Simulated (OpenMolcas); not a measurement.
# HF/aug-pcseg-1 run of C4H10O (2-methyl-1-propanol)

Aim: the vertical singlet–triplet gap of C4H10O (2-methyl-1-propanol) at HF/aug-pcseg-1, from 2 runs. 

The calculation is run with OpenMolcas 26.06.

## 1. The structure to begin with

C4H10O: 15 atoms, total charge 0, spin state singlet. As SMILES, `CC(C)CO`. Geometry: relaxed at PBE0-D4/def2-TZVP. This is one conformer, not always the lowest.

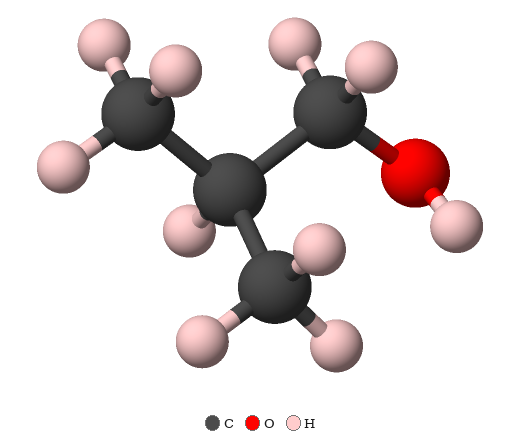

Viewed from a chosen angle; carbon dark grey, oxygen red, hydrogen pink.

## 2. A single-point energy at HF/aug-pcseg-1

input.xyz reads:

```xyz
15

C     -0.894400    -0.093100     1.101200
C      0.344700     0.123400     0.245900
C      1.128800    -1.169000     0.078800
C     -0.012300     0.687300    -1.122400
O     -0.647600     1.946300    -1.078300
H     -1.432100     0.840900     1.285900
H     -0.631200    -0.507000     2.077500
H     -1.582400    -0.796400     0.619200
H      0.983900     0.863600     0.742600
H      2.031500    -1.015500    -0.518300
H      0.523400    -1.931600    -0.421700
H      1.433000    -1.573600     1.046800
H      0.899800     0.836400    -1.706300
H     -0.629200    -0.045900    -1.666100
H     -1.515900     1.834100    -0.684800
```

job.input reads:

```
&GATEWAY
 BasLib = $CurrDir
 Coord = input.xyz
 Basis = aug-pcseg-1
 Group = NoSym

&SEWARD

&SCF
 PrOrbitals = 1 1
```

The basis set aug-pcseg-1 is read from a file made from the Basis Set Exchange's data (not shown).

Run with:

```sh
$ export MOLCAS_MEM=1860
$ pymolcas job.input > job.log
```

What it wrote:

```text
--- Start Module: gateway ---
[...]
--- Stop Module: gateway /rc=_RC_ALL_IS_WELL_ ---
--- Start Module: seward ---
[...]
      Basis functions          205
--- Stop Module: seward /rc=_RC_ALL_IS_WELL_ ---
[...]
--- Start Module: scf ---
[...]
       Convergence after  11 Iterations
[...]
::    Total SCF energy                               -232.1058550256
[...]
      Total spin, S                                     0.0000000000
[...]
      Total electronic charge=   42.000000
      Total            charge=   -0.000000
[...]
      Dipole Moment (debye):
      Origin of the operator (angstrom)=   -0.0469    0.3268   -0.1731
                   X= -4.6626E-01               Y= -1.5277E+00               Z=  7.8288E-01           Total=  1.7788E+00
      Quadrupole Moment (debye*angstrom):
[...]
--- Stop Module: scf /rc=_RC_ALL_IS_WELL_ ---
[...]
```

Wall time 2.7 min (1 thread of Intel Xeon Platinum 8175M at 2.50GHz (Skylake/Cascade Lake), shared host); peak memory 1.8 GiB.

## 3. The triplet at the same level

input.xyz is that of step 2.

job.input reads:

```
>>> EXPORT MOLCAS_PRINT=2

&GATEWAY
 BasLib
 $CurrDir
 Coord
 input.xyz
 Basis
 aug-pcseg-1
 Group
 NoSym

&SEWARD

&SCF
 UHF
 Spin
 3
 PrOrbitals
 1 1
```

The basis set aug-pcseg-1 is read from a file made from the Basis Set Exchange's data (not shown).

Run with:

```sh
$ export MOLCAS_MEM=1860
$ pymolcas job.input > job.log
```

What it wrote:

```text
--- Start Module: gateway ---
[...]
--- Stop Module: gateway /rc=_RC_ALL_IS_WELL_ ---
--- Start Module: seward ---
[...]
      Basis functions          205
--- Stop Module: seward /rc=_RC_ALL_IS_WELL_ ---
[...]
--- Start Module: scf ---
[...]
       Convergence after  25 Iterations
[...]
::    Total SCF energy                               -231.8858966676
[...]
      Total spin, S                                     1.0035692400
[...]
      Total electronic charge=   42.000000
      Total            charge=   -0.000000
[...]
      Dipole Moment (debye):
      Origin of the operator (angstrom)=   -0.0469    0.3268   -0.1731
                   X=  6.5408E+00               Y= -3.9473E+00               Z=  4.5435E-01           Total=  7.6531E+00
      Quadrupole Moment (debye*angstrom):
[...]
--- Stop Module: scf /rc=_RC_ALL_IS_WELL_ ---
[...]
```

Wall time 4.7 min (1 thread of Intel Xeon Platinum 8175M at 2.50GHz (Skylake/Cascade Lake), shared host); peak memory 1.7 GiB.

## 4. Results

Level: HF/aug-pcseg-1.

| quantity | value |
| --- | --- |
| singlet: total energy | -232.10586 Eh |
| singlet: dipole moment | 1.78 D |
| singlet: HOMO energy | -11.70 eV |
| singlet: LUMO energy | 0.85 eV |
| singlet: HOMO–LUMO gap | 12.55 eV |
| triplet: total energy | -231.88590 Eh |
| triplet: dipole moment | 7.65 D |
| triplet: HOMO energy (highest over α and β) | -3.70 eV |
| triplet: LUMO energy (lowest over α and β) | -1.20 eV |
| triplet: ⟨S²⟩ | 2.011 |
| vertical energy of the triplet above the singlet | 5.985 eV |

At this shape the triplet lies 5.99 eV (138 kcal/mol) above the singlet. Mulliken charges (triplet) run from -1.90 on C2 to +0.55 on C4; in a basis this large or diffuse they mean little.
